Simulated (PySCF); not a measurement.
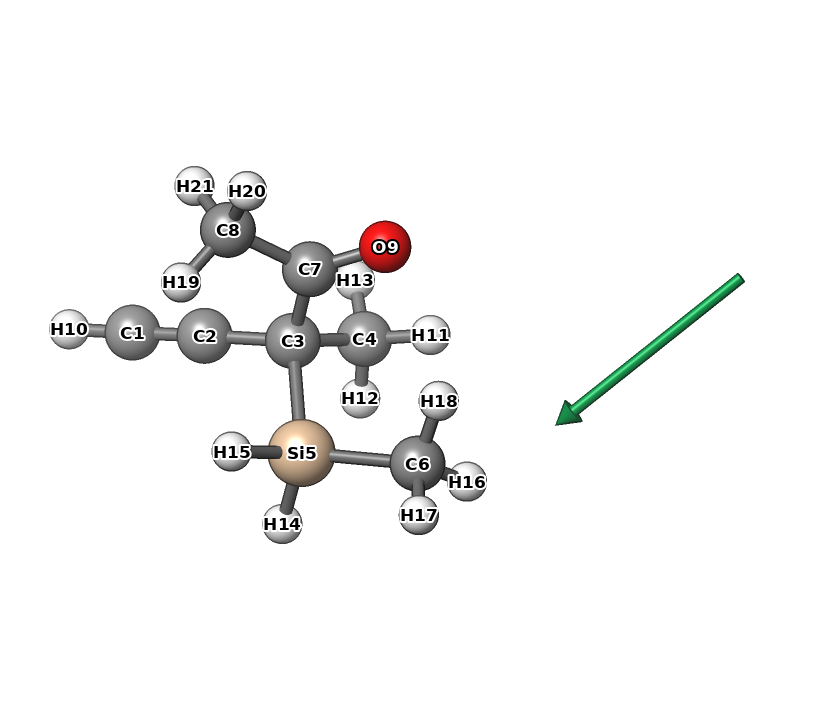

The arrow beside the molecule shows the direction of the dipole moment, from the negative to the positive end (its length means nothing). The geometry was computed by an optimisation with GFN2-xTB. No frequency run is at hand to confirm it as a minimum. Level of theory: PBE0/pcSseg-1, gas phase (PySCF 2.14.0).

Estimate the dipole moment.

Answer. 1.82 D; it points from the side of O9 to the side of H10 (the outermost atoms at the two ends).

The geometry is semi-empirical. Around Si such bond lengths and angles can be off by a tenth of an ångström or more and by several degrees, and values that hang on the shape move with them.

The PBE0/pcSseg-1 NMR shielding run behind this (21 atoms in its input) needed 94 s (wall time) on one thread of Arm Neoverse N1, with a peak memory of 1 GiB. The host was shared with other jobs, which can slow a run.
